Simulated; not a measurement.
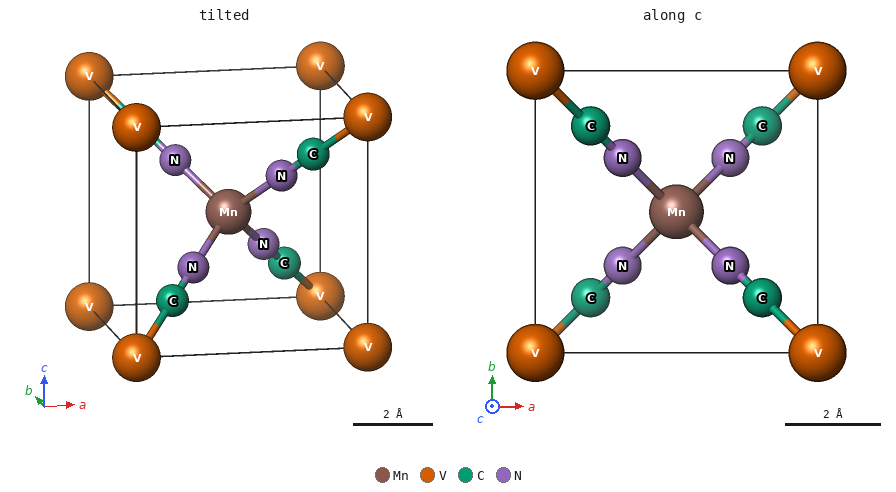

Crystal structure, ball-and-stick style, seen slightly off an axis and along the c axis. Atoms at the boundary of the conventional unit cell (the box) are drawn once for each face, edge or corner they touch. Cell: a = 5.99 Å, b = 5.99 Å, c = 5.99 Å, α = 90.00°, β = 90.00°, γ = 90.00°.

The initial geometry was a structure type filled with these elements by a generator (whether the compound takes this form wasn't checked). Earlier steps of the study, as a rule a relaxation of our own, may have changed the cell and positions, so they can lie some per cent off the listed ones. A calculation with the program used it as input.

### Give a description of the structure.

Chemical formula MnVC4N4. It is primitive cubic, space group P-43m (No. 215). The cell has 10 atoms, namely 1 Mn, 1 V, 4 C, 4 N. Mn is coordinated by four N in a tetrahedral arrangement at about 2.0 Å. Each V has four C in a tetrahedral arrangement at about 2.0 Å. Each C atom is coordinated by one V and one N in a nearly linear arrangement (about 2.0 Å to V, 1.2 Å to N). The N atoms are each bonded to one Mn and one C in a nearly linear arrangement (about 2.0 Å to Mn, 1.2 Å to C). The bonds build a three-dimensional framework.

Setup: unnamed code, DFT PBE, scalar-relativistic, plane waves, PAW; plane-wave cutoff 420 eV, 6×6×6 k-points, Gaussian smearing of 0.1 eV, collinear spins.

### Which atoms carry magnetic moments in this run, and how do they order?

The state reached is ferrimagnetic. Sizes: Mn 3.5 μB and V 1.5 μB; net moment 2.0 μB in the run's cell of 10 atoms.

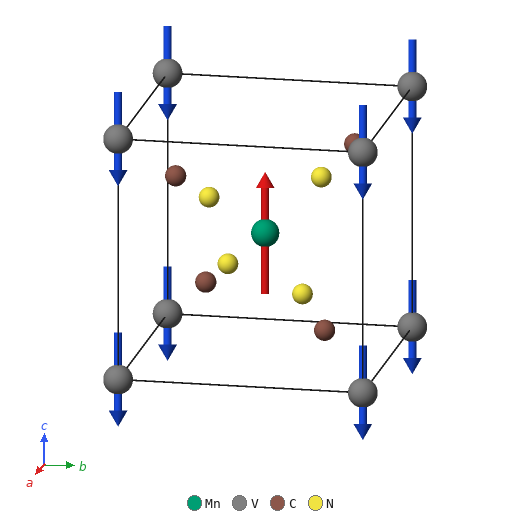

Site moments above 0.25 μB as arrows, small induced ones on non-metal atoms left out (red along the largest or up, blue against, purple across). The run's cell of 10 atoms is drawn.

### Classify it as metallic or gapped, with the value.

A metal: bands cross the Fermi level.

### What net charge does each kind of atom have (Bader)?

Mn +1.48 e; V +1.60 e; C +0.60 e; N -1.37 e.

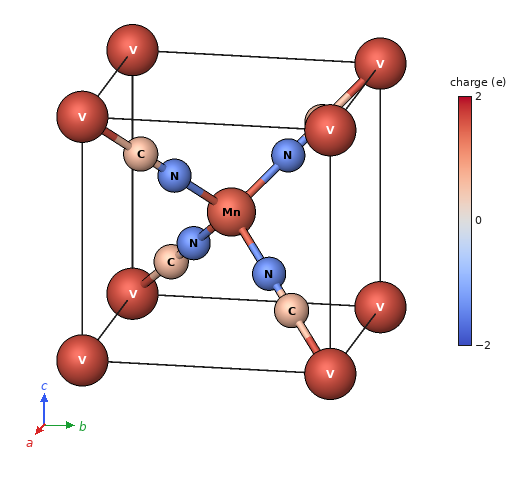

The atoms coloured by those charges. The run's cell of 10 atoms is drawn.

### Is the structure in equilibrium?

Yes. The largest force is 0.01 eV/Å. The pressure is 0.0 GPa, close to zero.

The run behind this (10 atoms in its input, 2 SCF iterations) needed 4.9 min on one thread of Intel Xeon Platinum 8375C (Ice Lake), with a peak memory of 1.2 GiB. Launch command: `dft run input.yaml --threads 1 --pin off --max-ram 2560MiB --backend cpu --events-out ev --progress --plain --runs-dir out`. The host was shared, so the time is rough. The program was a development build.
